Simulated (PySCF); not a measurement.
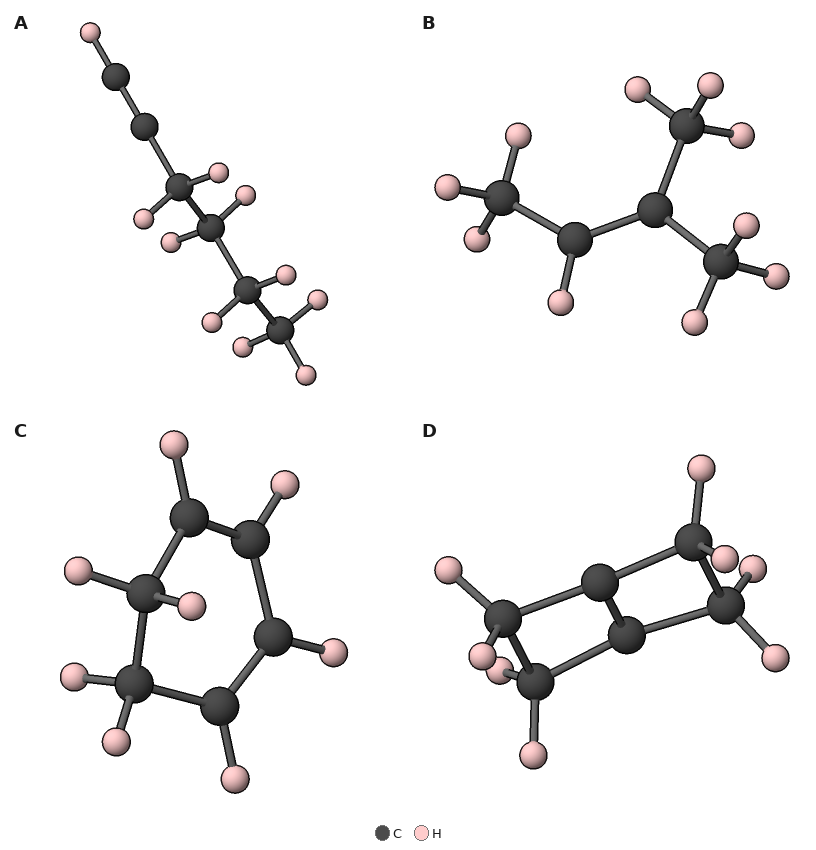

Simulated data, not a measurement (program: PySCF).

```xyz
15
charge 0, multiplicity 1
C     1.9280   -0.6167   -0.6089
C     0.7528    0.3034   -0.6417
C    -0.3920    0.2158    0.0554
C    -0.7115   -0.8735    1.0359
C    -1.4728    1.2443   -0.1103
H     2.1407   -1.0204   -1.6133
H     1.7908   -1.4698    0.0695
H     2.8394   -0.0818   -0.2914
H     0.8497    1.1571   -1.3248
H    -1.6304   -1.4070    0.7380
H    -0.9096   -0.4497    2.0355
H     0.0907   -1.6154    1.1376
H    -1.1901    2.0250   -0.8307
H    -2.4118    0.7797   -0.4583
H    -1.7065    1.7329    0.8515
```

Question: Which picture belongs to the input above?

Answer: B. The file holds C5H10, `CC=C(C)C`.

Run times: 4 timed runs behind this (inputs of 14 to 16 atoms) needed 34 s to 1.9 min of wall time each, on one thread of Arm Neoverse V1. The hosts were shared with other jobs.
